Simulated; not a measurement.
# MnCl2 (1T sheet): Hubbard U and Hund's J by constrained RPA, part 2 of 3

How strongly is the local Coulomb interaction screened in MnCl2 (1T sheet)?

Non-magnetic LDA, then constrained RPA, plane waves, PAW.

So far. Step 3 (Constrained RPA: Mn t2g, bands v3 to v1, 6×6×1 mesh …): On the Mn t2g shell, screening brings the on-site interaction from 17.4 eV down to U = 2.96 eV.

## (4) Constrained RPA: Mn d, bands v3 to c2, 6×6×1 mesh, medium accuracy

Level of this step: constrained RPA on LDA, plane waves, PAW.

File input.yaml:

```yaml
crystal:
  lattice:
    - [0.0, 2.29430317, 2.29430317]
    - [2.29430317, -2.29430317, 0.0]
    - [17.24906183, 17.24906183, -17.24906183]
  atoms:
    - { symbol: Mn, position: [0.0, 0.0, 0.3186163725] }
    - { symbol: Cl, position: [0.3333333333, 0.6666666667, 0.3613355455] }
    - { symbol: Cl, position: [0.6666666667, 0.3333333333, 0.2758971995] }
  periodic: [true, true, false]
kpoints:
  mp_grid: { grid: [12, 12, 1] }
hamiltonian:
  xc: lda
scf:
  occupations: { method: gaussian, width: 0.08 }
  n_extra_bands: 19
  max_iter: 150
  lower_state_search: "off"
output:
  crpa:
    kmesh: [6, 6, 1]
    target_bands: [v3, c2]
    projections: [{ species: Mn, l: d, shell: 3 }]
  local_orbitals:
    kmesh: [12, 12, 1]
    orbitals: [{ species: Mn, l: d, shell: 3 }]
    window: { bands: [v3, c2] }
    seedname: lo
```

On the command line:

```console
$ dft run input.yaml --threads 4 --pin off --max-ram 14745MiB --backend cpu --events-out ev --progress --plain --runs-dir out
```

Numbers of over 12 decimals in the logs are rounded to 6 here.

Output:

```text
[...]
Crystal: 3 atoms, lattice volume = 272.388 Å³
Basis set: ecut = 420 eV, 5415 PW (Γ)
Bands: 34, of which v1, the nominal top of the filled ones, is band 15 counted from 1 (14 counted from 0)
Symmetry: 12 space group operations
[...]
k-points: 19 of 144
[...]
SCF iter   1: F=—  HF=-5930.804644 eV  |F-HF|=—  |Δ(HF+E_count)|=         —  Δρ=1.13e-2  dr2=1.27e-1  ethr=1.77e-3  ⟨swp⟩=10.5  Hψ=4793  notcnv=0  defer=170
[...]
SCF iter   9: F=-5930.771250 eV  HF=-5930.771250 eV  |F-HF|=3.63e-8  |Δ(HF+E_count)|=   3.16e-8  Δρ=3.95e-6  dr2=4.81e-8  ethr=3.45e-10  ⟨swp⟩=19.4  Hψ=5278  notcnv=0
SCF 1 converged in 9 iterations: F = -5930.771250 eV  dr2 = 4.81e-8
[...]
cRPA screening: q 1/36
cRPA screening: q 2/36
cRPA screening: q 8/36 (q-point 3)
cRPA screening: q 14/36 (q-point 4)
cRPA screening: q 17/36 (q-point 8)
cRPA screening: q 23/36 (q-point 9)
cRPA screening: q 35/36 (q-point 15)
SCF converged after 9 iterations
Free energy (F): -5930.771250 eV
[...]
Internal energy: -5930.735257 eV  (E = F + TS)
E sigma→0 (E₀):  -5930.753254 eV
Entropy (-TS):   -0.035994 eV (-11.998 meV/atom)
Fermi energy:    -4.584543 eV
[...]
--- Band table (eV; the first three rows and the last of 19) ---
  k-point 0: bands = [... 11 lower, -7.8959, -5.5714, -5.5714, -5.0803, -3.2618, -3.2618, -0.9161, -0.4414, ... 15 higher]
  k-point 1: bands = [... 11 lower, -8.0641, -5.5246, -5.4131, -5.0055, -3.4692, -3.3157, -0.7209, -0.3133, ... 15 higher]
  k-point 2: bands = [... 11 lower, -8.4318, -5.5608, -5.0919, -4.8136, -3.7696, -3.4186, -0.2403, 0.0439, ... 15 higher]
  k-point 18: bands = [... 11 lower, -9.7576, -5.1584, -4.6381, -4.6381, -3.5108, -3.5108, 1.7787, 2.6568, ... 15 higher]
  the weakly bound empty levels are not read free of the cell's end (no_gap_told)
[...]
χ-basis size per q: N_G = 939..1011
[...]
Site 0, 3D, 5 of 5 d orbitals (Wannier functions 1, 2, 3, 4, 5; wannier90's mr 1, 2, 3, 4, 5):
      screened: U = 4.9181 eV, U' = 4.0146 eV, J = 0.4434 eV
      screened d-shell averages: U_bar = F0 = 4.1953 eV, J_bar = 0.6241 eV
      screened, to within: U = 1.2e-2 eV, U' = 1.2e-2 eV, J = 8.3e-4 eV
      screened d-shell averages, to within: U_bar = 1.1e-2 eV, J_bar = 1.2e-3 eV
      bare: V = 17.4067 eV, V' = 16.1993 eV, J = 0.5608 eV
      bare d-shell averages: V_bar = F0 = 16.4407 eV, J_bar = 0.8023 eV
[...]
```

It took 3.1 min on 4 threads of Arm Neoverse V1, shared host; peak memory 1.6 GiB; 12 min of CPU time.

This step gave:

| Item | Value |
| --- | --- |
| U | 4.918 eV |
| U prime (inter-orbital) | 4.015 eV |
| J | 0.4434 eV |
| bare V | 17.41 eV |
| bare J | 0.5608 eV |
| stated bound on U | 0.01182 eV |
| U over bare V | 0.2825 |
| electrons in the window | 5.000 |
| head of the constrained inverse dielectric matrix | 0.7164 |
| least eigenvalue of the projection's overlap | 0.6096 |
| target functions | 5 |
| bands in the sums | 34 |
| r.m.s. miss of the model bands | 2.81e-4 eV |
| width of the target bands | 3.068 eV |
| weight of the projected orbitals in the window | 0.8139 |

On the Mn d shell, screening brings the on-site interaction from 17.4 eV down to U = 4.92 eV.

Kanamori averages over each shell's functions. Crpa shells, by row:

| site | element | shell | orbitals | U (eV) | U' (eV) | J (eV) | bare V (eV) | bare V' (eV) | bare J (eV) | bound on U (eV) |
| --- | --- | --- | --- | --- | --- | --- | --- | --- | --- | --- |
| 1 | Mn | 3D | 5 | 4.918 | 4.015 | 0.4434 | 17.41 | 16.2 | 0.5608 | 0.01182 |

Density-density elements U_iijj, eV. U matrix, by row:

| orbital | Mn1 dz2 | Mn1 dxz | Mn1 dyz | Mn1 dx2-y2 | Mn1 dxy |
| --- | --- | --- | --- | --- | --- |
| Mn1 dz2 | 4.583 | 4.13 | 4.129 | 3.625 | 3.797 |
| Mn1 dxz | 4.13 | 5.141 | 4.137 | 3.908 | 4.137 |
| Mn1 dyz | 4.129 | 4.137 | 5.141 | 3.908 | 4.137 |
| Mn1 dx2-y2 | 3.625 | 3.908 | 3.908 | 4.583 | 4.24 |
| Mn1 dxy | 3.797 | 4.137 | 4.137 | 4.24 | 5.141 |

Exchange elements U_ijji, eV. J matrix, by row:

| orbital | Mn1 dz2 | Mn1 dxz | Mn1 dyz | Mn1 dx2-y2 | Mn1 dxy |
| --- | --- | --- | --- | --- | --- |
| Mn1 dz2 | - | 0.349 | 0.349 | 0.479 | 0.518 |
| Mn1 dxz | 0.349 | - | 0.507 | 0.462 | 0.507 |
| Mn1 dyz | 0.349 | 0.507 | - | 0.462 | 0.507 |
| Mn1 dx2-y2 | 0.479 | 0.462 | 0.462 | - | 0.293 |
| Mn1 dxy | 0.518 | 0.507 | 0.507 | 0.293 | - |

Projected local orbitals of the target window. The electronic bands at the labelled points (eV, zero at the Fermi level; # counts the bands kept):

| point | #1 | #2 | #3 | #4 | #5 |
| --- | --- | --- | --- | --- | --- |
| Γ | -0.99 | -0.99 | -0.50 | 1.32 | 1.32 |
| M | -1.40 | -0.07 | 0.06 | 1.32 | 1.67 |
| K | -0.57 | -0.05 | -0.05 | 1.07 | 1.07 |
| Γ | -0.99 | -0.99 | -0.50 | 1.32 | 1.32 |

The same for Kohn-Sham, solved directly:

| point | #1 | #2 | #3 | #4 | #5 |
| --- | --- | --- | --- | --- | --- |
| Γ | -0.99 | -0.99 | -0.50 | 1.32 | 1.32 |
| M | -1.40 | -0.07 | 0.06 | 1.32 | 1.67 |
| K | -0.57 | -0.05 | -0.05 | 1.07 | 1.07 |
| Γ | -0.99 | -0.99 | -0.50 | 1.32 | 1.32 |

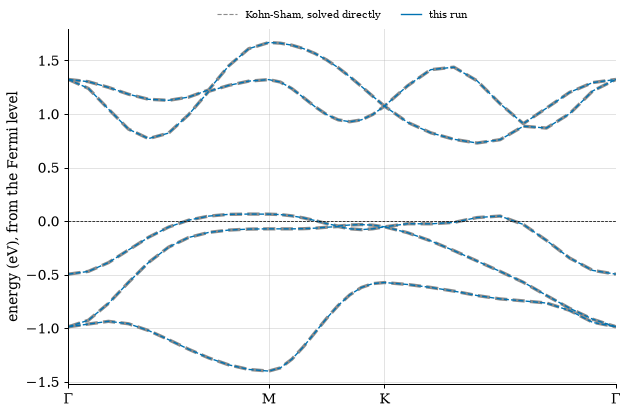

Electronic bands along the path; dashed: Kohn-Sham, solved directly.

Onsite levels, by row:

| orbital | level less Fermi level (eV) |
| --- | --- |
| Mn1 dz2 | 1.054 |
| Mn1 dxz | -0.3637 |
| Mn1 dyz | -0.3637 |
| Mn1 dx2-y2 | 1.054 |
| Mn1 dxy | -0.3637 |

Largest distinct elements between sites. Hoppings, by row:

| from | to | cell | distance (Å) | t (eV) |
| --- | --- | --- | --- | --- |
| Mn1 dxy | Mn1 dxy | 0 -1 0 | 3.245 | -0.2617 |
| Mn1 dz2 | Mn1 dxy | 0 1 0 | 3.245 | 0.1968 |
| Mn1 dx2-y2 | Mn1 dyz | 1 0 0 | 3.245 | -0.1704 |
| Mn1 dx2-y2 | Mn1 dx2-y2 | 0 2 0 | 6.489 | 0.1044 |
| Mn1 dz2 | Mn1 dxz | 1 1 0 | 3.245 | 0.0984 |
| Mn1 dx2-y2 | Mn1 dx2-y2 | 0 -1 0 | 3.245 | -0.0935 |
| Mn1 dyz | Mn1 dyz | 0 -1 0 | 3.245 | 0.0739 |
| Mn1 dz2 | Mn1 dz2 | -2 -2 0 | 6.489 | 0.0684 |
| Mn1 dz2 | Mn1 dz2 | 1 1 0 | 3.245 | -0.0647 |
| Mn1 dz2 | Mn1 dx2-y2 | 2 0 0 | 6.489 | 0.0624 |
| Mn1 dyz | Mn1 dxy | 1 1 0 | 3.245 | -0.0519 |
| Mn1 dx2-y2 | Mn1 dz2 | -1 -1 0 | 3.245 | 0.0498 |

## (5) Constrained RPA: Mn t2g + anion p, bands v9 to v1, 6×6×1 mesh, medium accuracy

input.yaml, the sections that differ from step 4:

```yaml
output:
  crpa:
    kmesh: [6, 6, 1]
    target_bands: [v9, v1]
    projections:
      - { species: Mn, l: d, shell: 3, orbitals: [dxz, dyz, dxy] }
      - { species: Cl, l: p, shell: 3 }
  local_orbitals:
    kmesh: [12, 12, 1]
    orbitals:
      - { species: Mn, l: d, shell: 3, orbitals: [dxz, dyz, dxy] }
      - { species: Cl, l: p, shell: 3 }
    window: { bands: [v9, v1] }
    seedname: lo
# crystal, kpoints, hamiltonian, scf: as in step 4
```

Output:

```text
[...]
Crystal: 3 atoms, lattice volume = 272.388 Å³
Basis set: ecut = 420 eV, 5415 PW (Γ)
Bands: 34, of which v1, the nominal top of the filled ones, is band 15 counted from 1 (14 counted from 0)
Symmetry: 12 space group operations
[...]
k-points: 19 of 144
[...]
SCF iter   1: F=—  HF=-5930.804644 eV  |F-HF|=—  |Δ(HF+E_count)|=         —  Δρ=1.13e-2  dr2=1.27e-1  ethr=1.77e-3  ⟨swp⟩=10.5  Hψ=4793  notcnv=0  defer=170
[...]
SCF iter   9: F=-5930.771250 eV  HF=-5930.771250 eV  |F-HF|=3.63e-8  |Δ(HF+E_count)|=   3.16e-8  Δρ=3.95e-6  dr2=4.81e-8  ethr=3.45e-10  ⟨swp⟩=19.4  Hψ=5278  notcnv=0
SCF 1 converged in 9 iterations: F = -5930.771250 eV  dr2 = 4.81e-8
[...]
cRPA screening: q 1/36
cRPA screening: q 2/36
cRPA screening: q 6/36 (q-point 3)
cRPA screening: q 10/36 (q-point 4)
cRPA screening: q 12/36 (q-point 8)
cRPA screening: q 14/36 (q-point 9)
cRPA screening: q 18/36 (q-point 10)
cRPA screening: q 22/36 (q-point 11)
cRPA screening: q 26/36 (q-point 12)
cRPA screening: q 28/36 (q-point 15)
cRPA screening: q 30/36 (q-point 16)
cRPA screening: q 34/36 (q-point 17)
cRPA screening: q 36/36 (q-point 22)
SCF converged after 9 iterations
Free energy (F): -5930.771250 eV
[...]
Internal energy: -5930.735257 eV  (E = F + TS)
E sigma→0 (E₀):  -5930.753254 eV
Entropy (-TS):   -0.035994 eV (-11.998 meV/atom)
Fermi energy:    -4.584543 eV
[...]
--- Band table (eV; the first three rows and the last of 19) ---
  k-point 0: bands = [... 11 lower, -7.8959, -5.5714, -5.5714, -5.0803, -3.2618, -3.2618, -0.9161, -0.4414, ... 15 higher]
  k-point 1: bands = [... 11 lower, -8.0641, -5.5246, -5.4131, -5.0055, -3.4692, -3.3157, -0.7209, -0.3133, ... 15 higher]
  k-point 2: bands = [... 11 lower, -8.4318, -5.5608, -5.0919, -4.8136, -3.7696, -3.4186, -0.2403, 0.0439, ... 15 higher]
  k-point 18: bands = [... 11 lower, -9.7576, -5.1584, -4.6381, -4.6381, -3.5108, -3.5108, 1.7787, 2.6568, ... 15 higher]
  the weakly bound empty levels are not read free of the cell's end (no_gap_told)
[...]
χ-basis size per q: N_G = 939..1011
[...]
Each shell's averages of U are screened by what lies outside the whole window alone: parameters of one model of all the shells.
    Site 0, 3D, 3 of 5 d orbitals (Wannier functions 1, 2, 3; wannier90's mr 2, 3, 5):
      screened: U = 3.2375 eV, U' = 2.2691 eV, J = 0.4581 eV
      screened, to within: U = 5.1e-3 eV, U' = 5.1e-3 eV, J = 8.9e-4 eV
      bare: V = 19.0012 eV, V' = 17.6240 eV, J = 0.6781 eV
    Site 1, 3P, 3 of 3 p orbitals (Wannier functions 4, 5, 6; wannier90's mr 1, 2, 3):
      screened: U = 4.3799 eV, U' = 3.3790 eV, J = 0.4384 eV
      screened, to within: U = 7.7e-3 eV, U' = 7.7e-3 eV, J = 7.3e-4 eV
      bare: V = 13.4447 eV, V' = 11.7892 eV, J = 0.6818 eV
    Site 2, 3P, 3 of 3 p orbitals (Wannier functions 7, 8, 9; wannier90's mr 1, 2, 3):
      screened: U = 4.3799 eV, U' = 3.3790 eV, J = 0.4384 eV
      screened, to within: U = 7.7e-3 eV, U' = 7.7e-3 eV, J = 7.3e-4 eV
      bare: V = 13.4447 eV, V' = 11.7892 eV, J = 0.6818 eV
[...]
```

It took 7 min on 4 threads; peak memory 1.7 GiB.

This step gave:

| Property | Result |
| --- | --- |
| U | 3.237 eV |
| U prime (inter-orbital) | 2.269 eV |
| J | 0.4581 eV |
| bare V | 19.00 eV |
| bare J | 0.6781 eV |
| stated bound on U | 0.005001 eV |
| U over bare V | 0.1704 |
| electrons in the window | 17.00 |
| head of the constrained inverse dielectric matrix | 0.5603 |
| least eigenvalue of the projection's overlap | 0.5549 |
| target functions | 9 |
| bands in the sums | 30 |
| r.m.s. miss of the model bands | 1.83e-4 eV |
| width of the target bands | 8.224 eV |
| weight of the projected orbitals in the window | 0.9657 |

On the Mn t2g shell, screening brings the on-site interaction from 19.0 eV down to U = 3.24 eV.

Kanamori averages over each shell's functions. Crpa shells, by row:

| site | element | shell | orbitals | U (eV) | U' (eV) | J (eV) | bare V (eV) | bare V' (eV) | bare J (eV) | bound on U (eV) |
| --- | --- | --- | --- | --- | --- | --- | --- | --- | --- | --- |
| 1 | Mn | 3D | 3 | 3.237 | 2.269 | 0.4581 | 19 | 17.62 | 0.6781 | 0.005001 |
| 2 | Cl | 3P | 3 | 4.38 | 3.379 | 0.4384 | 13.44 | 11.79 | 0.6818 | 0.007624 |
| 3 | Cl | 3P | 3 | 4.38 | 3.379 | 0.4384 | 13.44 | 11.79 | 0.6818 | 0.007624 |

Projected local orbitals of the target window. The electronic bands at the labelled points (eV, zero at the Fermi level; # counts the bands kept):

| point | #6 | #7 | #8 | #9 |
| --- | --- | --- | --- | --- |
| Γ | -3.31 | -0.99 | -0.99 | -0.50 |
| M | -4.75 | -1.40 | -0.07 | 0.06 |
| K | -5.17 | -0.57 | -0.05 | -0.05 |
| Γ | -3.31 | -0.99 | -0.99 | -0.50 |

The same for Kohn-Sham, solved directly:

| point | #6 | #7 | #8 | #9 |
| --- | --- | --- | --- | --- |
| Γ | -3.31 | -0.99 | -0.99 | -0.50 |
| M | -4.75 | -1.40 | -0.07 | 0.06 |
| K | -5.17 | -0.57 | -0.05 | -0.05 |
| Γ | -3.31 | -0.99 | -0.99 | -0.50 |

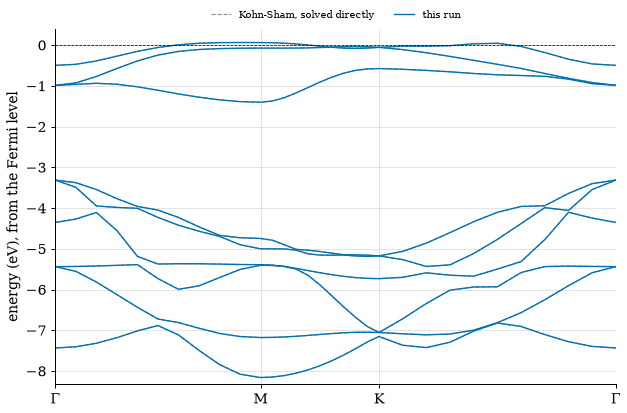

Electronic bands along the path; dashed: Kohn-Sham, solved directly.

(Part 2 of 3 ends here.)

[Paths, hosts, dates, memory and timing lines, banners, echoed tables and standing remarks are left out of the program output.]

[Logs are printed without paths, hosts, clocks, repeated set-up lines and the standing remarks that a program may print on its own settings, such as how far it seeks lower states.]

[Runs of the session that timed out or met a known fault of the program may be left out.]

[Hosts, paths, dates, database ids (printed as entryN), source tags and the programs' standing remarks are cut or masked in the printed files.]
